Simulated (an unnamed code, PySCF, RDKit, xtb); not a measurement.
# Isomers of CH3ClOZn, a sample narrowed down, part 2 of 2

A sample of isomers of CH3ClOZn is drawn. Aim: find which of them has the lowest free energy at 298.15 K, then its properties. The sample is small against all isomers, and the most stable one of this formula need not be in it. One structure proposed beforehand is put among the starts (marked given), to see whether the search confirms or beats it.

xtb, the unnamed code and PySCF; isolated molecules.

### Step 12. Putting it together

Energies in kcal/mol from c179; G adds the thermal terms to the CCSD(T)/def2-SVP + MP2/def2-TZVPP - MP2/def2-SVP energy. The columns left of the relaxed level are at the tight-binding geometries.

```tsv
label	SMILES	spin	HF/STO-3G	r2SCAN-D4/def2-SVP	PBE0-D4/def2-SVP	HF/def2-SVP	MP2/def2-SVP	CCSD(T)/def2-SVP + MP2/def2-TZVPP - MP2/def2-SVP	G	share at equilibrium	T1
c179	C[O][Zn][Cl]	singlet	0.0	0.0	0.0	0.0	0.0	0.0	0.0	100.0 %	0.013
c424	C[O][Zn][Cl]	triplet	-68.3	52.6	65.5	47.7	80.1	77.1	74.4	< 0.1 %	0.022
```

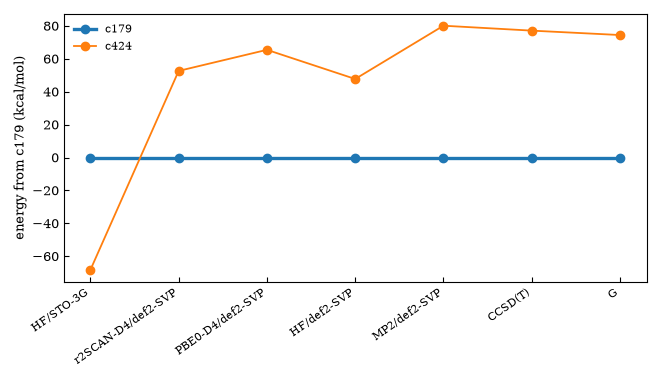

The finalists at each level, measured from c179.

Lowest found: c179, `C[O][Zn][Cl]`, a singlet of point group Cs. Bond lengths: C1–O3 1.390 Å, Cl2–Zn4 2.097 Å, O3–Zn4 1.766 Å, C1–H5 1.106 Å, C1–H6 1.109 Å, C1–H7 1.109 Å. Angles: C1–O3–Zn4 127.2°, Cl2–Zn4–O3 174.7°, O3–C1–H5 109.1°, O3–C1–H6 113.6°, O3–C1–H7 113.6°, H5–C1–H6 106.5°, H5–C1–H7 106.5°, H6–C1–H7 107.0°.

```xyz
7

C     0.3463    1.1158   -0.0319
Cl   -0.1299   -3.7322    0.0285
O    -0.4002    0.0717   -0.5659
Zn   -0.2090   -1.6532   -0.2383
H    -0.0262    2.0735   -0.4396
H     0.2746    1.1934    1.0725
H     1.4256    1.0639   -0.2834
```

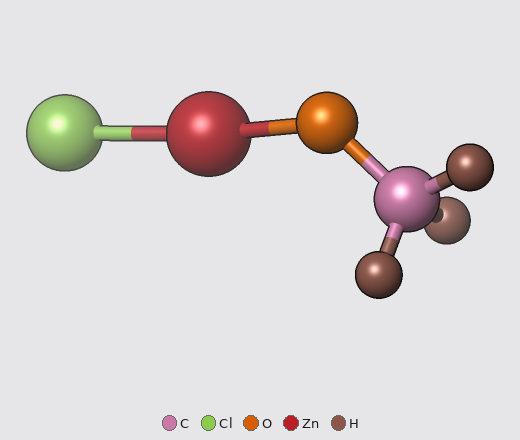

The lowest structure found, seen from a chosen angle (carbon pink, chlorine green, oxygen orange, zinc red, hydrogen brown).

### Step 13. Density, orbitals and dipole (PBE0/def2-TZVPD)

Input file input.yaml:

```yaml
crystal:
  periodic: [false, false, false]
  atoms:
    - symbol: C
      position_ang: [0.346313, 1.115819, -0.031890]
    - symbol: Cl
      position_ang: [-0.129863, -3.732190, 0.028509]
    - symbol: O
      position_ang: [-0.400192, 0.071744, -0.565889]
    - symbol: Zn
      position_ang: [-0.209032, -1.653247, -0.238340]
    - symbol: H
      position_ang: [-0.026195, 2.073504, -0.439581]
    - symbol: H
      position_ang: [0.274575, 1.193420, 1.072468]
    - symbol: H
      position_ang: [1.425580, 1.063909, -0.283409]
basis:
  gaussian:
    orbitals: def2-TZVPD
output: {forces: true, orbitals: {seedname: orbitals}}
hamiltonian:
  xc: {name: PBE0}
```

Run with:

```console
$ dft run input.yaml --threads 2 --pin off --max-ram 5220MiB --events-out events.jsonl --progress --plain --runs-dir runs
```

The program printed, cut to the lines that bear on the results:

```text
Warning: RAYON_NUM_THREADS=2 ignored (pool sized by the plan → 2); use --threads N
Functional definition: PBE0
  name "PBE0"
[...]
1356 factors; their error is unknown
[...]
mean field -64064.27986578 eV, -2354.3188607390 hartree, gradient 6.1e-5 eV, S^2 0.000000; 0 other end points of the search recorded, 0 dependent functions left out
[...]
reference -64064.27991244 eV, -2354.3188624537 hartree; 32, 32 occupied and 169, 169 virtual orbitals, 1356 factors
Total energy: -64064.27991244 eV, -2354.3188624537 hartree
Atom 0 at     0.346313     1.115819    -0.031890 Å, force     0.440731     0.616081     0.315312 eV/Å
Atom 1 at    -0.129863    -3.732190     0.028509 Å, force    -0.001349     0.207524    -0.021252 eV/Å
Atom 2 at    -0.400192     0.071744    -0.565889 Å, force    -0.136429    -0.205629    -0.096332 eV/Å
Atom 3 at    -0.209032    -1.653247    -0.238340 Å, force    -0.002081    -0.178194     0.015717 eV/Å
Atom 4 at    -0.026195     2.073504    -0.439581 Å, force     0.044452    -0.297602     0.066129 eV/Å
Atom 5 at     0.274575     1.193420     1.072468 Å, force    -0.020582    -0.088205    -0.318933 eV/Å
Atom 6 at     1.425580     1.063909    -0.283409 Å, force    -0.324741    -0.053975     0.039358 eV/Å
Dipole moment:     0.144234     0.253206     0.098067 e Å
```

It took 8.4 s on 2 threads of Arm Neoverse V1, shared host; peak memory 0.55 GiB.

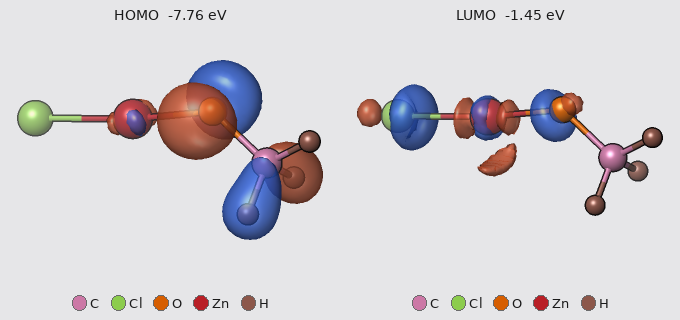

Frontier orbitals of this run, surfaces at ±0.2 Å^-3/2.

### Step 14. Frequencies after a tight-binding relaxation (GFN2-xTB)

Input file start.xyz:

```xyz
7
c179
C      0.346313     1.115819    -0.031890
Cl    -0.129863    -3.732190     0.028509
O     -0.400192     0.071744    -0.565889
Zn    -0.209032    -1.653247    -0.238340
H     -0.026195     2.073504    -0.439581
H      0.274575     1.193420     1.072468
H      1.425580     1.063909    -0.283409
```

Run with:

```console
$ xtb start.xyz --gfn 2 --ohess tight
```

The program printed, cut to the lines that bear on the results:

```text
* xtb version 6.7.1
[...]
          :  # basis functions                  25          :
[...]
          :  # electrons                        22          :
[...]
          :  Hamiltonian                  GFN2-xTB          :
[...]
          :  net charge                          0          :
          :  unpaired electrons                  0          :
[...]
   *** convergence criteria satisfied after 13 iterations ***
[...]
   *** GEOMETRY OPTIMIZATION CONVERGED AFTER 14 ITERATIONS ***
[...]
   *** convergence criteria satisfied after 3 iterations ***
[...]
         ::                     SUMMARY                     ::
         :::::::::::::::::::::::::::::::::::::::::::::::::::::
         :: total energy             -12.848713348300 Eh    ::
         :: gradient norm              0.000342170251 Eh/a0 ::
         :: HOMO-LUMO gap              2.866516878853 eV    ::
         ::.................................................::
         :: SCC energy               -12.910900771002 Eh    ::
         :: -> isotropic ES            0.080003573784 Eh    ::
         :: -> anisotropic ES          0.002240642239 Eh    ::
         :: -> anisotropic XC          0.000357834600 Eh    ::
         :: -> dispersion             -0.003183183693 Eh    ::
         :: repulsion energy           0.062187422702 Eh    ::
         :: add. restraining           0.000000000000 Eh    ::
         :: total charge               0.000000000000 e     ::
         :::::::::::::::::::::::::::::::::::::::::::::::::::::
[...]
        11        2.0000           -0.4264857             -11.6053 (HOMO)
        12                         -0.3211420              -8.7387 (LUMO)
[...]
     #   Z          covCN         q      C6AA      α(0)
     1   6          3.638     0.048    20.122     6.452
     2  17          0.772    -0.159   103.958    15.597
     3   8          1.587    -0.370    20.323     6.084
     4  30          1.523     0.326   121.212    21.507
     5   1          0.924     0.072     2.069     2.250
     6   1          0.924     0.041     2.429     2.437
     7   1          0.924     0.041     2.429     2.437
[...]
          | TOTAL ENERGY              -12.848713348383 Eh   |
          | TOTAL ENTHALPY            -12.801115415463 Eh   |
          | TOTAL FREE ENERGY         -12.839929085144 Eh   |
          | GRADIENT NORM               0.000341752843 Eh/α |
[...]
```

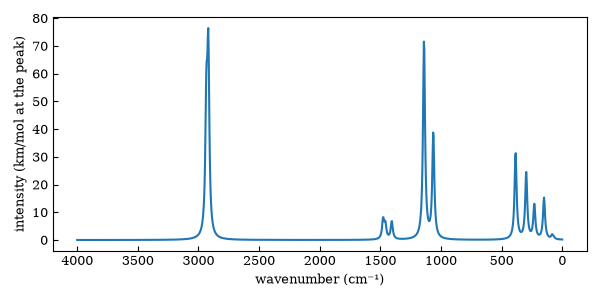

Harmonic infrared spectrum, unscaled, lines broadened by 10 cm⁻¹.

### Step 15. Electronic excitations (TD-CAM-B3LYP/def2-SVPD)

An in-house driver calls PySCF's response routines at TD-CAM-B3LYP/def2-SVPD; it has no typed input.

The program printed:

```text
coarse grid: 31536 points
cycle   1  E = -2354.2555893735  dE = -6.052e-02  |g| = 8.907e-01  |ddm| = 3.123e+00
cycle   2  E = -2354.0336549219  dE =  2.219e-01  |g| = 1.445e+00  |ddm| = 2.062e+00
cycle   3  E = -2354.3971164214  dE = -3.635e-01  |g| = 1.340e-01  |ddm| = 1.237e+00
cycle   4  E = -2354.4002962055  dE = -3.180e-03  |g| = 6.273e-02  |ddm| = 1.773e-01
cycle   5  E = -2354.4008898091  dE = -5.936e-04  |g| = 1.290e-02  |ddm| = 5.356e-02
cycle   6  E = -2354.4009247015  dE = -3.489e-05  |g| = 2.334e-03  |ddm| = 1.533e-02
cycle   7  E = -2354.4009269904  dE = -2.289e-06  |g| = 4.829e-04  |ddm| = 5.101e-03
final grid: 63320 points
cycle   8  E = -2354.4008973603  dE = -1.509e-07  |g| = 2.897e-04  |ddm| = 1.556e-03
cycle   9  E = -2354.4008973758  dE = -1.547e-08  |g| = 3.091e-04  |ddm| = 6.764e-04
cycle  10  E = -2354.4008973938  dE = -1.799e-08  |g| = 5.641e-05  |ddm| = 2.501e-04
cycle  11  E = -2354.4008973950  dE = -1.238e-09  |g| = 3.360e-05  |ddm| = 1.091e-04
cycle  12  E = -2354.4008973955  dE = -5.020e-10  |g| = 1.010e-05  |ddm| = 7.292e-05
converged SCF energy = -2354.4008973955

Static polarisability (au): isotropic 52.648, principal 42.653 43.506 71.783

Singlet excitations
state   eV       nm        f      main configurations
  1   5.0198    247.0   0.00231   H->L 0.95
  2   5.6917    217.8   0.05355   H-1->L 0.89
  3   6.3936    193.9   0.00099   H->L+1 0.73, H-3->L 0.23
  4   6.4446    192.4   0.03572   H-2->L 0.94
  5   6.4954    190.9   0.04075   H-3->L 0.72, H->L+1 0.23
  6   6.7435    183.9   0.05707   H->L+2 0.73, H-1->L+1 0.20
  7   6.9947    177.3   0.00265   H-1->L+2 0.96
  8   7.0254    176.5   0.02723   H-1->L+1 0.76, H->L+2 0.17

Triplet excitations (Tamm-Dancoff, eV): 4.6855 5.0738 6.0622
```

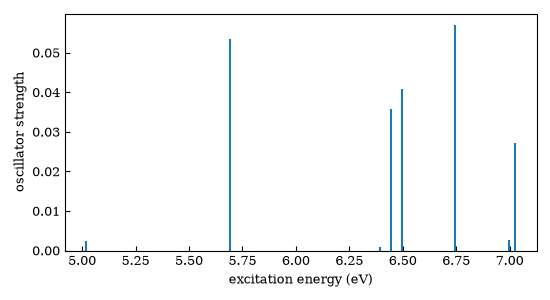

Vertical excitations as sticks.

The roots found:

```tsv
excited state	energy (eV)	strength
1	5.020	0.0023
2	5.692	0.0536
3	6.394	0.0010
4	6.445	0.0357
5	6.495	0.0408
6	6.744	0.0571
7	6.995	0.0027
8	7.025	0.0272
```

### Step 16. NMR shieldings (GIAO PBE0/pcSseg-1)

An in-house driver calls PySCF's response routines at GIAO PBE0/pcSseg-1; it has no typed input.

The program printed:

```text
coarse grid: 31536 points
cycle   1  E = -2353.8332132299  dE = -5.874e-02  |g| = 1.269e+00  |ddm| = 2.554e+00
cycle   2  E = -2353.1570179717  dE =  6.762e-01  |g| = 2.603e+00  |ddm| = 2.289e+00
cycle   3  E = -2354.0208118539  dE = -8.638e-01  |g| = 2.034e-01  |ddm| = 1.688e+00
cycle   4  E = -2354.0249948893  dE = -4.183e-03  |g| = 1.773e-01  |ddm| = 2.773e-01
cycle   5  E = -2354.0294543712  dE = -4.459e-03  |g| = 2.806e-02  |ddm| = 9.754e-02
cycle   6  E = -2354.0295997434  dE = -1.454e-04  |g| = 5.887e-03  |ddm| = 2.797e-02
cycle   7  E = -2354.0296048719  dE = -5.128e-06  |g| = 9.660e-04  |ddm| = 4.535e-03
final grid: 63320 points
cycle   8  E = -2354.0296082729  dE =  3.966e-08  |g| = 1.426e-03  |ddm| = 1.591e-03
cycle   9  E = -2354.0296079167  dE =  3.562e-07  |g| = 2.671e-03  |ddm| = 1.751e-03
cycle  10  E = -2354.0296084920  dE = -5.753e-07  |g| = 1.893e-04  |ddm| = 9.317e-04
cycle  11  E = -2354.0296084996  dE = -7.564e-09  |g| = 3.650e-05  |ddm| = 1.556e-04
cycle  12  E = -2354.0296084998  dE = -2.397e-10  |g| = 9.245e-06  |ddm| = 3.062e-05
converged SCF energy = -2354.0296084998

GIAO shielding tensors (ppm)
atom      isotropic    diamagn.    paramagn.     s11        s22        s33       span
  0 C      125.588     240.404    -114.815     96.391     97.411    182.963     86.571
  1 Cl    1080.473    1147.601     -67.128   1042.256   1045.483   1153.681    111.425
  2 O      325.493     390.073     -64.580    240.149    324.776    411.555    171.406
  3 Zn    1723.269    2523.025    -799.756   1313.454   1342.085   2514.268   1200.814
  4 H       27.244      27.354      -0.110     23.108     24.123     34.502     11.395
  5 H       27.112      28.243      -1.131     22.416     24.489     34.431     12.015
  6 H       27.112      28.039      -0.927     22.416     24.488     34.431     12.014
```

Isotropic shieldings, averaged over atoms that the bond graph makes equivalent (absolute, not shifts):

```tsv
atoms	shielding (ppm)
C1	125.6
Cl2	1080.5
O3	325.5
Zn4	1723.3
H5, H6, H7	27.16
```

### Step 17. The cation at the same geometry (PBE0/def2-TZVPD)

Input file input.yaml:

```yaml
crystal:
  periodic: [false, false, false]
  atoms:
    - {symbol: C, position_ang: [0.346313, 1.115819, -0.031890]}
    - {symbol: Cl, position_ang: [-0.129863, -3.732190, 0.028509]}
    - {symbol: O, position_ang: [-0.400192, 0.071744, -0.565889]}
    - {symbol: Zn, position_ang: [-0.209032, -1.653247, -0.238340]}
    - {symbol: H, position_ang: [-0.026195, 2.073504, -0.439581]}
    - {symbol: H, position_ang: [0.274575, 1.193420, 1.072468]}
    - {symbol: H, position_ang: [1.425580, 1.063909, -0.283409]}
basis:
  gaussian:
    orbitals: def2-TZVPD
hamiltonian:
  xc: pbe0
total_charge: 1
magnetization:
  spin_polarized: true
  initial_magnetization: 1
```

Run with:

```console
$ dft run input.yaml --threads 2 --pin off --max-ram 5220MiB --events-out events.jsonl --progress --plain --runs-dir runs
```

The program printed:

```text
Warning: RAYON_NUM_THREADS=2 ignored (pool sized by the plan → 2); use --threads N
Functional definition: PBE0
  name "PBE0"
  parameter a = 0.25
  parameter kappa = 0.804
  parameter beta = 0.06672455060314922
  exchange = (1 - a)*pbe_x(kappa = kappa, mu = beta*pi^2/3) + a*exact_x
  correlation = pbe_c(beta = beta)
1356 factors; their error is unknown
mean field evaluation 1: about -64035.7018 eV, gradient 6.8e1 eV
mean field evaluation 2: about -63842.9196 eV, gradient 1.8e2 eV
mean field evaluation 4: about -64045.2707 eV, gradient 4.8e1 eV
mean field evaluation 8: about -64054.2341 eV, gradient 1.2e0 eV
mean field evaluation 16: about -64054.3616 eV, gradient 8.4e-3 eV
mean field evaluation 32: about -64054.3616 eV, gradient 7.5e-5 eV
mean field evaluation 64: about -64054.0386 eV, gradient 1.9e0 eV
mean field -64054.36157609 eV, -2353.9543703155 hartree, gradient 2.4e-5 eV, S^2 0.757117; 7 other end points of the search recorded, 0 dependent functions left out
reference -64054.36162460 eV, -2353.9543720984 hartree; 32, 31 occupied and 169, 170 virtual orbitals, 1356 factors
Total energy: -64054.36162460 eV, -2353.9543720984 hartree
```

Run time: 50 s. Hardware: 2 threads of Arm Neoverse V1, shared host; peak memory 1 GiB.

Difference from the parent: 9.92 eV.

### Step 18. The anion at the same geometry (PBE0/def2-TZVPD)

Edit input.yaml of step 17 so:

```diff
@@ -11,9 +11,6 @@
 basis:
-  gaussian:
-    orbitals: def2-TZVPD
-hamiltonian:
-  xc: pbe0
-total_charge: 1
-magnetization:
-  spin_polarized: true
-  initial_magnetization: 1
+  gaussian: {orbitals: def2-TZVPD}
+total_charge: -1
+magnetization: {spin_polarized: true, initial_magnetization: 1}
+hamiltonian: {xc: pbe0}
+scf: {lower_state_search: "off"}
```

Run with:

```console
$ dft run input.yaml --threads 2 --pin off --max-ram 5220MiB --events-out events.jsonl --progress --plain --runs-dir runs
```

The program printed, cut to the lines that bear on the results:

```text
Warning: RAYON_NUM_THREADS=2 ignored (pool sized by the plan → 2); use --threads N
Functional definition: PBE0
  name "PBE0"
[...]
1356 factors; their error is unknown
[...]
mean field -64064.18998437 eV, -2354.3155576581 hartree, gradient 3.8e-6 eV, S^2 0.751282; 0 other end points of the search recorded, 0 dependent functions left out
reference -64064.19004602 eV, -2354.3155599235 hartree; 33, 32 occupied and 168, 169 virtual orbitals, 1356 factors
Total energy: -64064.19004602 eV, -2354.3155599235 hartree
Checks for a lower state left out: stability, starts, cluster_reference, orbital_swaps, neighbouring_geometries, increment
```

It took 9.9 s on 2 threads of Arm Neoverse V1, shared host; peak memory 0.61 GiB.

Parent less the species with the added electron: -0.09 eV. The extra electron isn't bound at this geometry, so the number measures the basis, not the molecule.

### Step 19. The triplet at the same geometry (PBE0/def2-TZVPD)

Edit input.yaml of step 18 so:

```diff
@@ -12,5 +12,3 @@
   gaussian: {orbitals: def2-TZVPD}
-total_charge: -1
-magnetization: {spin_polarized: true, initial_magnetization: 1}
-hamiltonian: {xc: pbe0}
-scf: {lower_state_search: "off"}
+magnetization: {spin_polarized: true, initial_magnetization: 2}
+hamiltonian: {xc: {name: PBE0}}
```

Run with:

```console
$ dft run input.yaml --threads 2 --pin off --max-ram 5220MiB --events-out events.jsonl --progress --plain --runs-dir runs
```

The program printed:

```text
Warning: RAYON_NUM_THREADS=2 ignored (pool sized by the plan → 2); use --threads N
Functional definition: PBE0
  name "PBE0"
  parameter a = 0.25
  parameter kappa = 0.804
  parameter beta = 0.06672455060314922
  exchange = (1 - a)*pbe_x(kappa = kappa, mu = beta*pi^2/3) + a*exact_x
  correlation = pbe_c(beta = beta)
1356 factors; their error is unknown
mean field evaluation 1: about -64047.1582 eV, gradient 5.3e1 eV
mean field evaluation 2: about -63910.4969 eV, gradient 1.6e2 eV
mean field evaluation 4: about -64052.9110 eV, gradient 4.0e1 eV
mean field evaluation 8: about -64059.4638 eV, gradient 1.4e0 eV
mean field evaluation 16: about -64059.6003 eV, gradient 6.6e-3 eV
mean field evaluation 32: about -64059.6003 eV, gradient 1.8e-5 eV
mean field -64059.60029132 eV, -2354.1468895494 hartree, gradient 1.8e-5 eV, S^2 2.006121; 7 other end points of the search recorded, 0 dependent functions left out
reference -64059.60033836 eV, -2354.1468912782 hartree; 33, 31 occupied and 168, 170 virtual orbitals, 1356 factors
Total energy: -64059.60033836 eV, -2354.1468912782 hartree
```

It took 46 s on 2 threads of Arm Neoverse V1, shared host; peak memory 1 GiB.

It lies 4.68 eV above the singlet.

### Step 20. Outcome

What follows sums up all 2 parts.

| quantity | value |
| --- | --- |
| lowest structure found | C[O][Zn][Cl], singlet, Cs |
| next finalist | C[O][Zn][Cl], triplet, 74.4 kcal/mol higher in G |
| share at equilibrium, among the finalists | 100.0 % |
| funnel | 10 starts, 4 minima at GFN2-xTB, 4 screening runs, 3 relaxed, 2 ranked |
| harmonic wavenumbers, lowest and highest (PBE0-D4/def2-SVP) | 79 and 3077 cm⁻¹ |
| rotational constants, same geometry | 1.499, 0.05175, 0.0505 cm⁻¹ |
| dipole moment (PBE0/def2-TZVPD) | 1.48 D |
| HOMO energy (PBE0/def2-TZVPD) | -7.76 eV |
| LUMO energy (PBE0/def2-TZVPD) | -1.45 eV |
| HOMO–LUMO gap (PBE0/def2-TZVPD) | 6.31 eV |
| lowest excitation (TD-CAM-B3LYP/def2-SVPD) | 5.02 eV (f = 0.002) |
| strongest of the states computed, same level | 6.74 eV (f = 0.057) |
| lowest triplet excitation, same level, Tamm-Dancoff | 4.69 eV |
| vertical ionisation energy | 9.92 eV |
| vertical electron affinity | -0.09 eV (unbound: the value depends on the basis) |
| vertical triplet less singlet | +4.68 eV |

The search ends on `C[O][Zn][Cl]`. Among the finalists first place is clear (74.4 kcal/mol); structures outside the list aren't covered. r2SCAN-D4/def2-SVP, PBE0-D4/def2-SVP, HF/def2-SVP and MP2/def2-SVP already put its bonding pattern lowest among the structures in one piece; HF/STO-3G favours the triplet C[O][Zn][Cl]. The structure proposed beforehand is the winner. The search is not exhaustive (a finite list of starts, one conformer a finalist), so a lower isomer can't be ruled out. Only 1 drawn pattern was tried, so whole families of isomers are missing, and the result ranks this sample alone.
